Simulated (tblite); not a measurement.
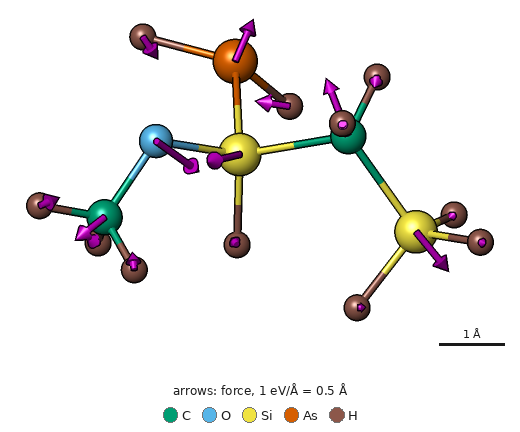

Starting geometry of C2H11AsOSi2 (charge +1, multiplicity 2) with the computed forces as purple arrows. Style: ball-and-stick. Shown from a free direction.

The calculation used tblite, GFN2-xTB geometry optimisation, gas phase. 

Q: Is this structure relaxed? If not, where do the atoms go?

A: It isn't relaxed: the largest force vector, on the O atom, is 2.46 eV/Å. The final displacements have little in common with the starting forces (cosine between the two patterns 0.13). The energy falls by 35.9 kcal/mol in 162 geometry steps. An H atom moves most after the best rigid fit: 2.48 Å. By element the largest moves are H 2.48 Å, As 1.06 Å, O 0.85 Å, C 0.76 Å, Si 0.67 Å. Near-neighbour distances that change, for instance: As–Si 2.320 → 2.462 Å, C–Si 1.851 → 1.955 Å, O–Si 1.695 → 1.591 Å, As–H 1.576 → 1.496 Å. Among the angles between lasting bonds that change: C–O–Si 108.6° → 137.4°, H–As–H 113.5° → 89.6°, Si–As–H 113.5° → 94.1°. Among other motions, groups turn about C–Si by about 65°, O–Si by about 55°, C–Si by about 30°. Cost: 1.2 s on 1 thread of Arm Neoverse V2 (shared host).
